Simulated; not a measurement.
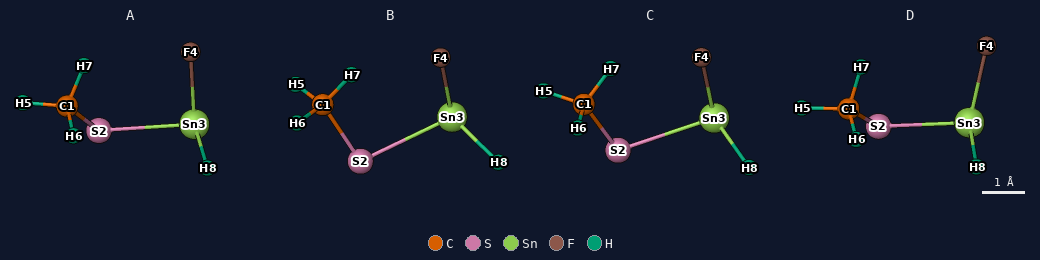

4 geometries from one relaxation of CH4FSSn (multiplicity 2) (coarse preliminary run), in shuffled order. A ball-and-stick model, seen face on.

The start comes from a force field.

Level of theory: UKS PBE-D4/def2-SVP. Set-up: force threshold 0.03 eV/Å; at most 200 steps.

**Put them in the order of the run, from the start to the converged end.**

D, A, C, B. They are steps 0, 5, 9, 15, at +0.456 eV, +0.171 eV, +0.055 eV relative to the last. The atom that moves furthest after the best rigid fit is H8 (1.26 Å). Largest moves by element: H 1.26 Å, S 1.19 Å, F 0.82 Å, Sn 0.27 Å, C 0.18 Å. Near-neighbour distances that change, for instance: S2–Sn3 2.393 → 2.488 Å, C1–H5 1.163 → 1.108 Å, Sn3–H8 1.734 → 1.788 Å, C1–H6 1.059 → 1.109 Å. Bond angles that change, for instance: S2–Sn3–F4 110.5° → 98.5°, C1–S2–Sn3 91.6° → 98.7°, S2–Sn3–H8 111.2° → 105.8°. Among other motions, groups turn about C1–S2 by about 75°, S2–Sn3 by about 75°. After 14 accepted moves (15 points after the start) the energy has fallen by 0.456 eV. The largest force component goes from 2.8 to 0.025 eV/Å. The line search rejected the trial step at point 13 of the run, counted from 0.

Run time: the run behind this (8 atoms in its input) took 44 s of wall time on 4 threads of Arm Neoverse N1. The command was `dft run in.yaml --threads 4 --pin off --events-out ev --progress --plain --max-ram 10444MiB`. The host was shared, so the time is rough. The program was a development build.
